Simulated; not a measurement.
CHClGaNO (charge +1): geometry relaxation

- system: CHClGaNO, charge +1, multiplicity 2
- method: r2SCAN/def2-SVP, UKS

The geometry comes from this level: PBE0-D4/def2-TZVP. Figures and captions count atoms from 1; the log counts them from 0 in places.

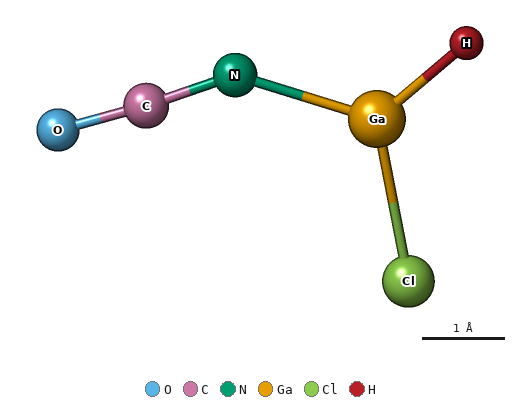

Fig. 1: The starting structure (ball-and-stick view, seen at a tilt). Sticks mark near contacts.

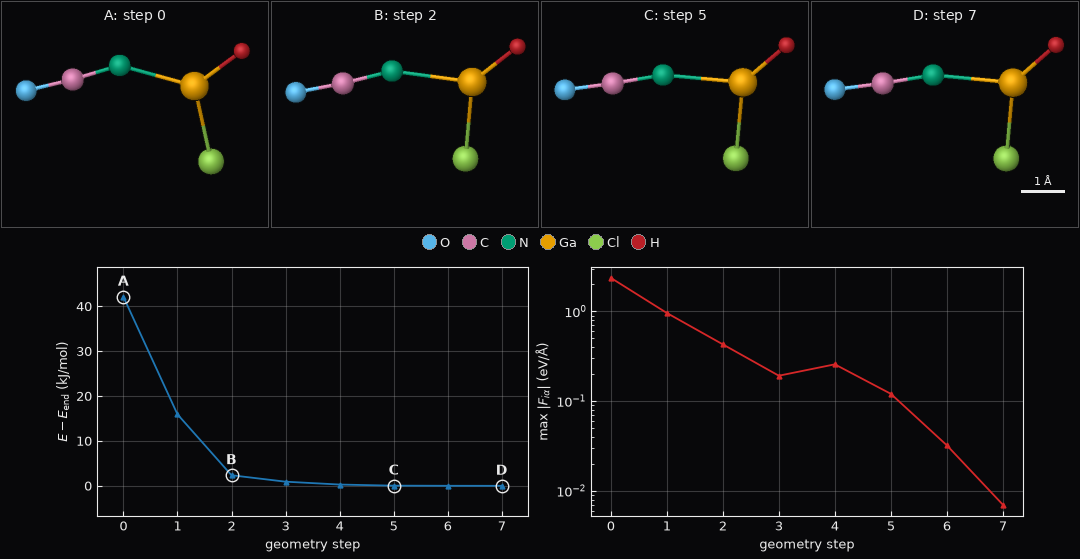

Fig. 2: Frames of the relaxation (ball-and-stick view, seen at a tilt) above the curves, on which the letters mark them (the first geometry is step 0 here and step 1 in the log).

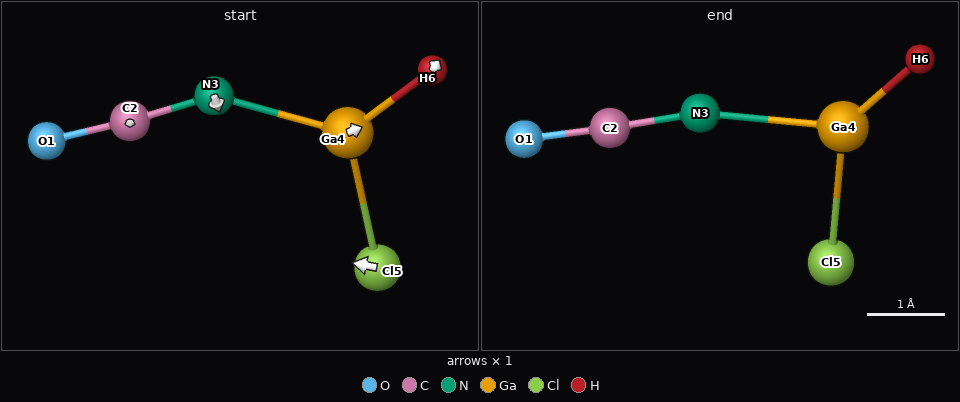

Fig. 3: Before (left) and after (right) the relaxation, at one scale (ball-and-stick view, seen at a tilt). The white arrows give the displacements, at true length. Cl5 moves most after the best rigid fit: 0.35 Å. By element the largest moves are Cl 0.35 Å, N 0.28 Å, Ga 0.23 Å, H 0.20 Å, C 0.11 Å, O 0.04 Å. Distances before and after: N3–Ga4 1.824 → 1.890 Å, C2–N3 1.203 → 1.227 Å, Ga4–H6 1.540 → 1.518 Å, Ga4–Cl5 2.132 → 2.150 Å. Among the angles that change: N3–Ga4–Cl5 115.2° → 88.3°, C2–N3–Ga4 142.4° → 162.6°, Cl5–Ga4–H6 123.0° → 142.4°. After 7 geometry steps the energy has fallen by 42.1 kJ/mol. Largest force component: 2.4 eV/Å at the start, 0.007 eV/Å at the end. (Atoms are counted from 1 in the order of the input.)

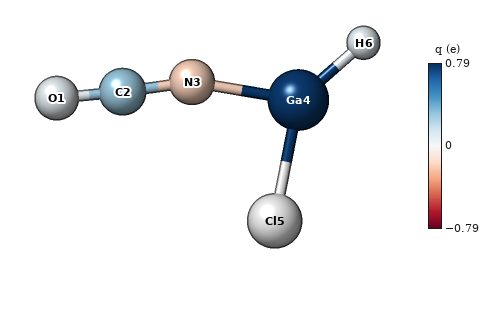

Fig. 4: Mulliken charges, as the colour of each atom (ball-and-stick view, seen on its broad side; atoms are numbered from 1 in the order of the input). By element: O +0.06, C +0.29, N −0.17, Ga +0.75, Cl 0.00 and H +0.07 e.

The input that produced these results follows, with the program's output.

### The input
```yaml
basis:
  gaussian:
    orbitals: def2-SVP
crystal:
  periodic: [false, false, false]
  atoms:
    - {symbol: O, position_ang: [-0.700200, -2.626600, -0.696700]}
    - {symbol: C, position_ang: [-0.691800, -1.486000, -0.467600]}
    - {symbol: N, position_ang: [-0.756800, -0.304700, -0.247900]}
    - {symbol: Ga, position_ang: [0.248500, 1.124400, 0.275700]}
    - {symbol: Cl, position_ang: [2.297400, 0.694600, 0.677800]}
    - {symbol: H, position_ang: [-0.354900, 2.534400, 0.412700]}
total_charge: 1
magnetization:
  spin_polarized: true
  initial_magnetization: 1
hamiltonian:
  xc: r2scan
relax: {}
```

Command:
```bash
dft run job.yaml --threads 1 --pin off --max-ram 3480MiB --events-out events.jsonl --progress --plain --runs-dir runs
```

### Output
```
The last accepted step is kept in runs//last_step.txt (removed where the run ends without a failure and the disk answers)
Functional definition: r2SCAN
  name "r2SCAN"
  parameter k0 = 0.174
  parameter k1 = 0.065
  parameter a1 = 4.9479
  exchange = r2scan_x(k0 = k0, k1 = k1, a1 = a1)
  correlation = r2scan_c
1081 factors; their error is unknown
mean field evaluation 1: about -69452.1282 eV, gradient 5.5e1 eV
mean field evaluation 2: about -69333.5045 eV, gradient 1.3e2 eV
mean field evaluation 4: about -69457.7607 eV, gradient 3.7e1 eV
mean field evaluation 8: about -69463.2075 eV, gradient 1.3e1 eV
mean field evaluation 16: about -69465.0645 eV, gradient 2.5e-1 eV
mean field evaluation 32: about -69465.1331 eV, gradient 4.1e-5 eV
mean field evaluation 64: about -69464.9267 eV, gradient 4.9e-2 eV
mean field evaluation 96: about -69465.1219 eV, gradient 2.1e-1 eV
mean field -69465.13310148 eV, -2552.7965563209 hartree, gradient 3.7e-6 eV, S^2 0.761705; 10 other end points of the search recorded, 0 dependent functions left out
the calculation of the forces begins
reference -69465.13311258 eV, -2552.7965567289 hartree; 35, 34 occupied and 62, 63 virtual orbitals, 1081 factors
relax step   1: F+E_penalty+E_count = -69465.13310148 eV  Δ(F+E_penalty+E_count) = +0.000e0 eV  max|allowed force component| = 2.367e0 eV/Å  Δτ_max = 0.0000 Å  (436 SCF iters, accepted)
these checks for a lower state are left out or cut short: starts, cluster_reference, orbital_swaps, neighbouring_geometries, increment
1081 factors; their error is unknown
mean field -69465.40462503 eV, -2552.8065346274 hartree, gradient 7.4e-6 eV, S^2 0.762202; 0 other end points of the search recorded, 0 dependent functions left out
the calculation of the forces begins
reference -69465.40463630 eV, -2552.8065350416 hartree; 35, 34 occupied and 62, 63 virtual orbitals, 1081 factors
relax step   2: F+E_penalty+E_count = -69465.40462503 eV  Δ(F+E_penalty+E_count) = -2.715e-1 eV  max|allowed force component| = 9.615e-1 eV/Å  Δτ_max = 0.1743 Å  (58 SCF iters, accepted)
these checks for a lower state are left out or cut short: starts, cluster_reference, orbital_swaps, neighbouring_geometries, increment
1081 factors; their error is unknown
mean field -69465.54534970 eV, -2552.8117061637 hartree, gradient 2.1e-5 eV, S^2 0.761402; 0 other end points of the search recorded, 0 dependent functions left out
the calculation of the forces begins
reference -69465.54536109 eV, -2552.8117065823 hartree; 35, 34 occupied and 62, 63 virtual orbitals, 1081 factors
relax step   3: F+E_penalty+E_count = -69465.54534970 eV  Δ(F+E_penalty+E_count) = -1.407e-1 eV  max|allowed force component| = 4.293e-1 eV/Å  Δτ_max = 0.1991 Å  (49 SCF iters, accepted)
these checks for a lower state are left out or cut short: starts, cluster_reference, orbital_swaps, neighbouring_geometries, increment
1081 factors; their error is unknown
mean field evaluation 128: about -69465.5711 eV, gradient 3.7e0 eV
mean field -69465.56020972 eV, -2552.8122522595 hartree, gradient 1.8e-5 eV, S^2 0.760724; 0 other end points of the search recorded, 0 dependent functions left out
the calculation of the forces begins
reference -69465.56022109 eV, -2552.8122526773 hartree; 35, 34 occupied and 62, 63 virtual orbitals, 1081 factors
relax step   4: F+E_penalty+E_count = -69465.56020972 eV  Δ(F+E_penalty+E_count) = -1.486e-2 eV  max|allowed force component| = 1.920e-1 eV/Å  Δτ_max = 0.1077 Å  (44 SCF iters, accepted)
these checks for a lower state are left out or cut short: starts, cluster_reference, orbital_swaps, neighbouring_geometries, increment
1081 factors; their error is unknown
mean field -69465.56681622 eV, -2552.8124950437 hartree, gradient 2.2e-5 eV, S^2 0.760564; 0 other end points of the search recorded, 0 dependent functions left out
the calculation of the forces begins
reference -69465.56682759 eV, -2552.8124954617 hartree; 35, 34 occupied and 62, 63 virtual orbitals, 1081 factors
relax step   5: F+E_penalty+E_count = -69465.56681622 eV  Δ(F+E_penalty+E_count) = -6.606e-3 eV  max|allowed force component| = 2.571e-1 eV/Å  Δτ_max = 0.0990 Å  (44 SCF iters, accepted)
these checks for a lower state are left out or cut short: starts, cluster_reference, orbital_swaps, neighbouring_geometries, increment
1081 factors; their error is unknown
mean field -69465.56938058 eV, -2552.8125892821 hartree, gradient 2.6e-5 eV, S^2 0.760912; 0 other end points of the search recorded, 0 dependent functions left out
the calculation of the forces begins
reference -69465.56939196 eV, -2552.8125897006 hartree; 35, 34 occupied and 62, 63 virtual orbitals, 1081 factors
relax step   6: F+E_penalty+E_count = -69465.56938058 eV  Δ(F+E_penalty+E_count) = -2.564e-3 eV  max|allowed force component| = 1.205e-1 eV/Å  Δτ_max = 0.0157 Å  (43 SCF iters, accepted)
these checks for a lower state are left out or cut short: starts, cluster_reference, orbital_swaps, neighbouring_geometries, increment
1081 factors; their error is unknown
mean field -69465.56969229 eV, -2552.8126007375 hartree, gradient 2.3e-5 eV, S^2 0.760994; 0 other end points of the search recorded, 0 dependent functions left out
the calculation of the forces begins
reference -69465.56970368 eV, -2552.8126011559 hartree; 35, 34 occupied and 62, 63 virtual orbitals, 1081 factors
relax step   7: F+E_penalty+E_count = -69465.56969229 eV  Δ(F+E_penalty+E_count) = -3.117e-4 eV  max|allowed force component| = 3.214e-2 eV/Å  Δτ_max = 0.0068 Å  (47 SCF iters, accepted)
these checks for a lower state are left out or cut short: starts, cluster_reference, orbital_swaps, neighbouring_geometries, increment
1081 factors; their error is unknown
mean field evaluation 160: about -69465.6206 eV, gradient 4.1e-1 eV
mean field -69465.56978404 eV, -2552.8126041091 hartree, gradient 2.3e-5 eV, S^2 0.761080; 0 other end points of the search recorded, 0 dependent functions left out
the calculation of the forces begins
reference -69465.56979543 eV, -2552.8126045275 hartree; 35, 34 occupied and 62, 63 virtual orbitals, 1081 factors
relax step   8: F+E_penalty+E_count = -69465.56978404 eV  Δ(F+E_penalty+E_count) = -9.175e-5 eV  max|allowed force component| = 6.998e-3 eV/Å  Δτ_max = 0.0070 Å  (46 SCF iters, accepted)
1081 factors; their error is unknown
mean field evaluation 192: about -69465.5698 eV, gradient 2.4e-5 eV
mean field -69465.56978404 eV, -2552.8126041091 hartree, gradient 2.4e-5 eV, S^2 0.761080; 5 other end points of the search recorded, 0 dependent functions left out
the calculation of the forces begins
reference -69465.56979543 eV, -2552.8126045275 hartree; 35, 34 occupied and 62, 63 virtual orbitals, 1081 factors
Total energy: -69465.56979543 eV, -2552.8126045275 hartree
Atom 0 at    -0.733834    -2.647396    -0.708799 Å, force    -0.003395    -0.006998    -0.002210 eV/Å
Atom 1 at    -0.591036    -1.526695    -0.451744 Å, force     0.005127     0.006240     0.002490 eV/Å
Atom 2 at    -0.487044    -0.332614    -0.189312 Å, force    -0.001885    -0.000056    -0.000480 eV/Å
Atom 3 at     0.214489     1.349162     0.312350 Å, force     0.000275     0.000952     0.000252 eV/Å
Atom 4 at     2.126375     0.402442     0.578969 Å, force    -0.000196     0.000203    -0.000005 eV/Å
Atom 5 at    -0.486750     2.691202     0.412536 Å, force     0.000073    -0.000341    -0.000046 eV/Å
Dipole moment:    -0.362416     0.267647    -0.032993 e Å
```

### Trajectory as extended XYZ (Å, eV, eV/Å), 8 frames, from step=1 to step=8
```
6
Properties=species:S:1:pos:R:3:forces:R:3 step=1 energy=-69465.13310
O    -0.7002   -2.6266   -0.6967    0.0071  -0.0010   0.0016
C    -0.6918   -1.4860   -0.4676   -0.3062  -2.3670  -0.5443
N    -0.7568   -0.3047   -0.2479    0.2176   0.8580   0.2228
Ga    0.2485    1.1244    0.2757   -0.2574   2.2475   0.3860
Cl    2.2974    0.6946    0.6778    0.2772  -0.5201  -0.0375
H    -0.3549    2.5344    0.4127    0.0617  -0.2173  -0.0286
6
Properties=species:S:1:pos:R:3:forces:R:3 step=2 energy=-69465.40462
O    -0.6663   -2.6481   -0.6929    0.0321   0.3584   0.0791
C    -0.6458   -1.5086   -0.4612   -0.3136  -0.7691  -0.2280
N    -0.7029   -0.3054   -0.2352    0.5189  -0.2412   0.0756
Ga    0.2099    1.2313    0.2878    0.1551   0.9615   0.2283
Cl    2.2363    0.5379    0.6321   -0.3899  -0.2078  -0.1341
H    -0.3889    2.6290    0.4234   -0.0026  -0.1018  -0.0209
6
Properties=species:S:1:pos:R:3:forces:R:3 step=3 energy=-69465.54535
O    -0.6555   -2.6531   -0.6914    0.0396  -0.0394   0.0016
C    -0.5891   -1.5230   -0.4505   -0.1842   0.3108   0.0179
N    -0.5970   -0.3131   -0.2115    0.3681  -0.1905   0.0496
Ga    0.1908    1.3373    0.3043    0.2954  -0.2947   0.0117
Cl    2.1266    0.3818    0.5749   -0.4293   0.0943  -0.0834
H    -0.4335    2.7063    0.4282   -0.0896   0.1196   0.0025
6
Properties=species:S:1:pos:R:3:forces:R:3 step=4 energy=-69465.56021
O    -0.6438   -2.6436   -0.6867    0.0487   0.0802   0.0276
C    -0.5601   -1.5145   -0.4419   -0.1644   0.0941  -0.0204
N    -0.5452   -0.3074   -0.1980    0.1123  -0.1051   0.0058
Ga    0.1910    1.3662    0.3101    0.0713  -0.1920  -0.0212
Cl    2.0601    0.3031    0.5434   -0.0784   0.1301   0.0072
H    -0.4598    2.7322    0.4271    0.0104  -0.0073   0.0010
6
Properties=species:S:1:pos:R:3:forces:R:3 step=5 energy=-69465.56682
O    -0.7265   -2.6398   -0.7056   -0.0262  -0.1243  -0.0310
C    -0.5834   -1.5201   -0.4486    0.0010  -0.2571  -0.0509
N    -0.4743   -0.3315   -0.1860   -0.0702   0.2437   0.0318
Ga    0.1999    1.3468    0.3084    0.0663   0.1157   0.0388
Cl    2.1104    0.3837    0.5714    0.0278   0.0220   0.0110
H    -0.4839    2.6970    0.4144    0.0012  -0.0001   0.0003
6
Properties=species:S:1:pos:R:3:forces:R:3 step=6 energy=-69465.56938
O    -0.7252   -2.6493   -0.7072    0.0032   0.0589   0.0125
C    -0.5880   -1.5273   -0.4512    0.0051   0.0309   0.0074
N    -0.4896   -0.3315   -0.1896   -0.0320  -0.1205  -0.0316
Ga    0.2042    1.3483    0.3097    0.0506   0.0288   0.0178
Cl    2.1179    0.3958    0.5756   -0.0173   0.0102  -0.0021
H    -0.4771    2.7001    0.4166   -0.0096  -0.0083  -0.0039
6
Properties=species:S:1:pos:R:3:forces:R:3 step=7 energy=-69465.56969
O    -0.7284   -2.6481   -0.7077   -0.0033  -0.0043  -0.0017
C    -0.5895   -1.5269   -0.4514    0.0046   0.0253   0.0062
N    -0.4898   -0.3319   -0.1898   -0.0068  -0.0280  -0.0072
Ga    0.2094    1.3490    0.3111    0.0321  -0.0008   0.0075
Cl    2.1224    0.3982    0.5772   -0.0219   0.0107  -0.0031
H    -0.4819    2.6959    0.4146   -0.0047  -0.0030  -0.0017
6
Properties=species:S:1:pos:R:3:forces:R:3 step=8 energy=-69465.56978
O    -0.7338   -2.6474   -0.7088   -0.0034  -0.0070  -0.0022
C    -0.5910   -1.5267   -0.4517    0.0051   0.0062   0.0025
N    -0.4870   -0.3326   -0.1893   -0.0019  -0.0001  -0.0005
Ga    0.2145    1.3492    0.3124    0.0003   0.0010   0.0003
Cl    2.1264    0.4024    0.5790   -0.0002   0.0002   0.0000
H    -0.4868    2.6912    0.4125    0.0001  -0.0003   0.0000
```

### Results in brief

```csv
quantity,value
outcome,converged
total energy,−2552.812605 hartree
basis functions,97
largest force,0.008 eV/Å
⟨S²⟩,0.761
SCF solution under orbital rotations,stable
hardware,"1 thread of Arm Neoverse V2, 24 GiB of memory available, shared host"
wall time,3.7 min
peak memory,0.27 GiB
```
